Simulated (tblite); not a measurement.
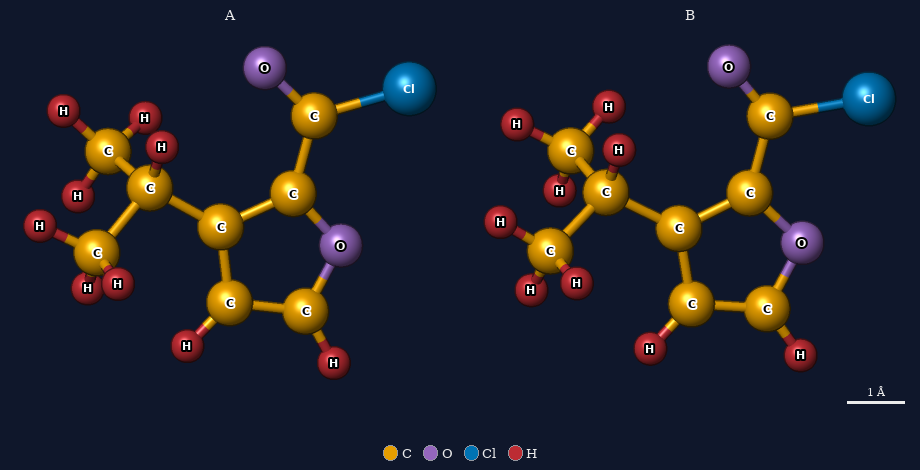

Two geometries of C8H9ClO2, drawn at one scale. One is the start of a relaxation, the other its converged end. The picture is a ball-and-stick view, seen face on.

The calculation used GFN2-xTB geometry optimisation, gas phase in tblite. 

> Which geometry has the lower energy?

Structure B is the relaxed one. The largest move after the best rigid fit is that of an H atom, 0.50 Å. Largest moves by element: H 0.50 Å, Cl 0.18 Å, C 0.16 Å, O 0.09 Å. Near-neighbour distances that change, for instance: C–O 1.275 → 1.194 Å, C–C 1.492 → 1.534 Å, C–O 1.314 → 1.355 Å, C–H 1.127 → 1.087 Å. Bond angles that change, for instance: C–C–C 104.8° → 111.8°, O–C–H 124.1° → 117.4°, C–C–C 104.3° → 110.8°. Groups turn about C–C by about 20°. Over 67 geometry steps the energy falls by 0.724 eV.
